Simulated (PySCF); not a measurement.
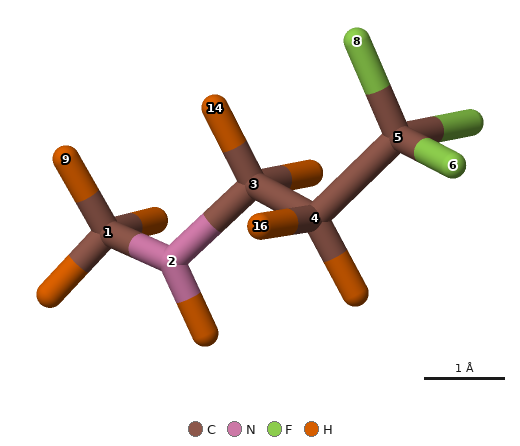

*The input geometry (stick view, seen at a tilt; atoms are numbered from 1 in the order of the input).*

Bond lengths as drawn: C–C 1.51 to 1.53 Å, C–F 1.34 Å, C–H 1.09 to 1.11 Å, C–N 1.45 Å and H–N 1.02 Å.

# Run report: C$_{4}$H$_{8}$F$_{3}$N, spin–spin coupling calculation

- system: C$_{4}$H$_{8}$F$_{3}$N
- method: BLYP/def2-SVP indirect spin-spin coupling, non-relativistic, gas phase (PySCF 2.14.0)

The geometry comes from this level: GFN2-xTB. Figures and captions count atoms from 1; the log counts them from 0 in places.

**Input**
```
{"job": {"kind": "j", "xc": "BLYP", "basis": "def2-SVP"}, "charge": 0, "multiplicity": 1}
C     -2.511043     0.460980     0.173163
N     -1.375447    -0.438354     0.149650
C     -0.107204     0.257141     0.232529
C      1.037239    -0.758643     0.252121
C      2.376835    -0.072558     0.402405
F      3.393675    -0.949887     0.420369
F      2.632807     0.779441    -0.603887
F      2.471513     0.639847     1.534501
H     -2.528938     0.977037     1.132803
H     -3.422727    -0.124082     0.075954
H     -2.486106     1.217276    -0.625152
H     -1.403977    -0.996129    -0.699583
H      0.048910     0.969369    -0.597951
H     -0.103360     0.826878     1.167337
H      1.061252    -1.331453    -0.677186
H      0.908972    -1.447918     1.087709
```

The first line tells a small driver script what to run in PySCF; the rest is the geometry in Å.

Machine: 1 CPU thread, shared host.

Command:
```bash
OMP_NUM_THREADS=1 python <driver script> task.json out
```

**Output**
```
coarse grid: 13624 points
cycle   1  E = -510.7089065501  dE =  8.734e-01  |g| = 1.028e+00  |ddm| = 4.074e+00
cycle   2  E = -510.2680859090  dE =  4.408e-01  |g| = 1.911e+00  |ddm| = 2.733e+00
cycle   3  E = -510.9022803406  dE = -6.342e-01  |g| = 1.347e-01  |ddm| = 1.822e+00
cycle   4  E = -510.9058948153  dE = -3.614e-03  |g| = 6.369e-02  |ddm| = 1.870e-01
cycle   5  E = -510.9068161936  dE = -9.214e-04  |g| = 1.268e-02  |ddm| = 6.406e-02
cycle   6  E = -510.9068500842  dE = -3.389e-05  |g| = 3.776e-03  |ddm| = 1.576e-02
cycle   7  E = -510.9068527643  dE = -2.680e-06  |g| = 1.116e-03  |ddm| = 4.379e-03
final grid: 133616 points
cycle   8  E = -510.9992356400  dE = -5.300e-05  |g| = 1.346e-02  |ddm| = 4.428e-02
cycle   9  E = -510.9991643748  dE =  7.127e-05  |g| = 2.323e-02  |ddm| = 3.518e-02
cycle  10  E = -510.9992730346  dE = -1.087e-04  |g| = 1.475e-03  |ddm| = 2.317e-02
cycle  11  E = -510.9992734688  dE = -4.342e-07  |g| = 2.853e-04  |ddm| = 1.437e-03
cycle  12  E = -510.9992734877  dE = -1.890e-08  |g| = 3.978e-05  |ddm| = 3.043e-04
cycle  13  E = -510.9992734879  dE = -1.368e-10  |g| = 3.045e-05  |ddm| = 5.625e-05
```

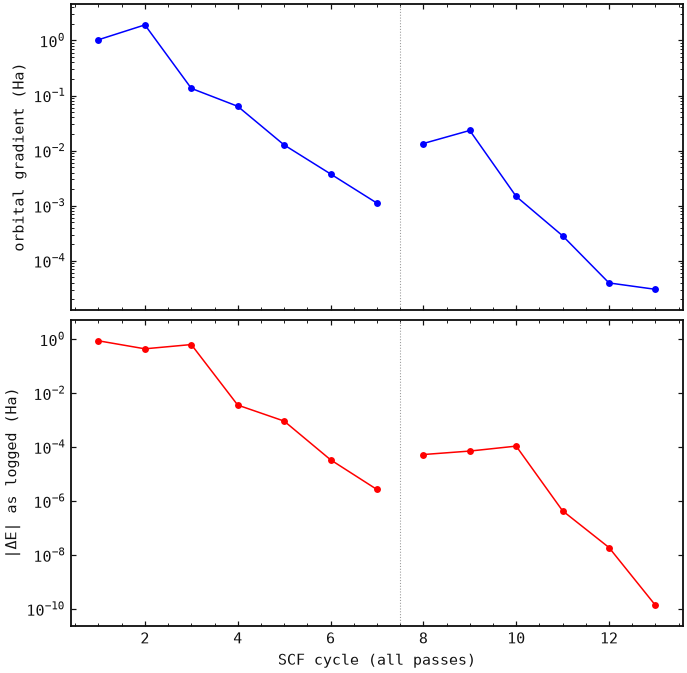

*Convergence of the self-consistent field: orbital gradient and size of the energy change against the SCF cycle. The dotted line marks the change from a coarse to the final integration grid.*

The first 7 cycles use a coarse grid, the final grid takes over at cycle 8, and the field converges after 13 cycles in all.

```
converged SCF energy = -510.9992734879

Indirect spin-spin couplings (Hz)
  i      j    bonds     total        FC       PSO       DSO        SD
  0 C    1 N    1    -15.970   -15.400     0.049    -0.080    -0.540
  0 C    2 C    2      0.131     0.370    -0.235    -0.004         -
  0 C    3 C    3     11.081    11.129     0.011    -0.058         -
  0 C    4 C    4      1.489     1.477     0.038    -0.027         -
  0 C    5 F    5      3.068     3.016     0.193    -0.202     0.061
  0 C    6 F    5     -0.245    -0.227     0.106    -0.114    -0.010
  0 C    8 H    1    181.776   180.582     0.466     0.729         -
  0 C    9 H    1    186.219   185.006     0.519     0.695         -
  0 C   10 H    1    169.238   167.981     0.526     0.731         -
  0 C   11 H    2     -1.791    -1.699     0.289    -0.380         -
  0 C   12 H    3      2.598     2.598    -0.006     0.006         -
  0 C   13 H    3      1.803     1.798    -0.049     0.055         -
  0 C   14 H    4     -0.377    -0.312     0.170    -0.236         -
  0 C   15 H    4     -0.361    -0.292     0.151    -0.219         -
  1 N    2 C    1    -17.381   -16.993     0.237    -0.101    -0.523
  1 N    3 C    2     -6.697    -6.815     0.116    -0.023     0.025
  1 N    4 C    3     -8.640    -8.598    -0.028     0.005    -0.018
  1 N    5 F    4     -3.236    -2.949    -0.221     0.079    -0.145
  1 N    6 F    4     -0.858    -0.905    -0.069     0.059     0.057
  1 N    8 H    2     -1.422    -1.287    -0.186     0.060    -0.008
  1 N    9 H    2     -1.278    -1.210    -0.147     0.072     0.007
  1 N   10 H    2     -0.742    -0.655    -0.200     0.109     0.004
  1 N   11 H    1    -79.278   -76.169    -2.623    -0.408    -0.078
  1 N   12 H    2     -0.641    -0.582    -0.126     0.063     0.004
  1 N   13 H    2     -1.566    -1.434    -0.138     0.009    -0.003
  1 N   14 H    3     -2.037    -1.968    -0.050    -0.044     0.025
  1 N   15 H    3     -1.514    -1.519     0.061    -0.071     0.014
  2 C    3 C    1     81.976    82.239    -0.544     0.281         -
  2 C    4 C    2     -0.938    -0.987    -0.073     0.122         -
  2 C    5 F    3     15.585    15.188     0.433    -0.273     0.238
  2 C    6 F    3      2.279     2.893    -0.742     0.155    -0.028
  2 C    7 F    3      4.866     5.419    -0.679     0.154    -0.028
  2 C    8 H    3      1.643     1.648    -0.052     0.046         -
  2 C    9 H    3     14.314    14.505     0.293    -0.484         -
  2 C   10 H    3      3.575     3.566    -0.041     0.051         -
  2 C   11 H    2     -1.788    -1.740     0.185    -0.233         -
  2 C   12 H    1    170.468   169.142     0.192     1.135         -
  2 C   13 H    1    180.291   179.000     0.153     1.138         -
  2 C   14 H    2     -5.610    -5.653     0.012     0.032         -
  2 C   15 H    2     -5.922    -5.986     0.023     0.041         -
  3 C    4 C    1    127.936   129.003    -1.484     0.417         -
  3 C    5 F    2     56.432    59.893    -4.145     0.067     0.617
  3 C    6 F    2     55.021    57.218    -3.079     0.076     0.806
  3 C    7 F    2     61.801    63.991    -3.024     0.073     0.761
  3 C    9 H    4      0.559     0.612     0.187    -0.241         -
  3 C   10 H    4     -0.447    -0.404     0.141    -0.183         -
  3 C   11 H    3      1.330     1.206    -0.055     0.179         -
  3 C   12 H    2     -2.224    -2.266    -0.038     0.081         -
  3 C   13 H    2     -5.725    -5.789    -0.017     0.080         -
  3 C   14 H    1    171.025   169.336     0.518     1.171         -
  3 C   15 H    1    174.563   173.004     0.400     1.159         -
  4 C    5 F    1   -478.325  -458.341   -28.366     1.471     6.912
  4 C    6 F    1   -464.337  -444.027   -28.582     1.495     6.777
  4 C    7 F    1   -464.248  -443.174   -29.141     1.495     6.571
  4 C   11 H    4     -0.223    -0.274     0.119    -0.068         -
  4 C   12 H    3      0.812     0.686    -0.204     0.330         -
  4 C   13 H    3      2.085     1.963    -0.203     0.325         -
  4 C   14 H    2     -6.829    -6.968    -0.259     0.399         -
  4 C   15 H    2     -6.543    -6.685    -0.241     0.383         -
  5 F    6 F    2    278.898   258.257   -20.516    -0.204    41.361
  5 F    7 F    2    277.587   259.615   -22.460    -0.212    40.644
  5 F    9 H    6      0.469     0.610     0.555    -0.734     0.038
  5 F   10 H    6     -0.347    -0.173     0.526    -0.715     0.016
  5 F   12 H    4     -1.446    -0.644     0.486    -1.214    -0.074
  5 F   13 H    4     -1.848    -1.073     0.509    -1.205    -0.080
  5 F   14 H    3      2.654     2.887    -0.068     0.250    -0.415
  5 F   15 H    3      2.637     2.860    -0.049     0.207    -0.381
  6 F    7 F    2    280.323   272.339   -31.269    -0.157    39.409
  6 F   10 H    6      0.787     0.834     0.030    -0.073    -0.004
  6 F   11 H    5     -0.411    -0.194     0.252    -0.377    -0.091
  6 F   12 H    4      2.707     2.740    -1.328     1.558    -0.262
  6 F   13 H    4      0.174    -0.025     0.580    -0.182    -0.200
  6 F   14 H    3      2.650     2.364     0.403     0.206    -0.323
  6 F   15 H    3     29.547    30.997     0.521    -2.006     0.035
  7 F    9 H    6     -0.234    -0.034     0.480    -0.674    -0.006
  7 F   11 H    5      1.302     1.650     0.700    -1.001    -0.047
  7 F   13 H    4      1.839     1.842    -1.293     1.549    -0.259
  7 F   14 H    3     27.831    29.295     0.464    -2.004     0.077
  7 F   15 H    3      2.661     2.388     0.407     0.175    -0.308
  8 H    9 H    2    -11.259   -10.652     1.978    -2.585         -
  8 H   10 H    2     -8.355    -7.827     1.888    -2.416         -
  8 H   11 H    3      9.397    10.521     2.506    -3.630         -
  8 H   12 H    4      0.506     0.668     0.404    -0.566         -
  8 H   13 H    4      0.502    -0.036    -1.202     1.741         -
  8 H   14 H    5     -0.269     0.056     0.820    -1.145         -
  9 H   10 H    2     -8.397    -7.797     1.978    -2.579         -
  9 H   11 H    3      1.908     1.985     0.363    -0.440         -
  9 H   12 H    4     -0.981    -0.483     1.063    -1.561         -
  9 H   13 H    4     -0.250     0.254     1.080    -1.584         -
  9 H   14 H    5     -0.259    -0.056     0.574    -0.777         -
  9 H   15 H    5     -0.253    -0.052     0.537    -0.738         -
 10 H   11 H    3      0.670     0.931     0.664    -0.926         -
 10 H   12 H    4      1.318     0.881    -0.992     1.430         -
 10 H   13 H    4      0.572     0.669     0.254    -0.352         -
 10 H   14 H    5     -0.161    -0.009     0.406    -0.558         -
 10 H   15 H    5     -0.250     0.072     0.812    -1.134         -
 11 H   12 H    3      1.365     1.442     0.401    -0.477         -
 11 H   13 H    3      9.472    10.518     2.372    -3.419         -
 11 H   14 H    4      0.609    -0.037    -1.286     1.932         -
 11 H   15 H    4     -0.187    -0.171     0.194    -0.209         -
 12 H   13 H    2     -8.123    -7.975     1.174    -1.322         -
 12 H   14 H    3      2.759     2.634     0.022     0.103         -
 12 H   15 H    3      7.809     8.573     1.670    -2.434         -
 13 H   14 H    3      8.813     9.596     1.664    -2.447         -
 13 H   15 H    3      2.385     2.224    -0.009     0.169         -
 14 H   15 H    2    -10.755   -10.643     1.410    -1.522         -
```

**Summary**

| quantity | value |
| --- | --- |
| outcome | converged |
| total energy | −510.999273 hartree |
| HOMO | −4.93 eV |
| LUMO | 0.73 eV |
| dipole moment | 2.30 D |
| wall time | 32 s |
| peak memory | 0.54 GiB |

**Remarks**

Settings chosen away from the usual ones: BLYP/def2-SVP.

Hardware used: one thread of Arm Neoverse V1. The machine was shared with other jobs.
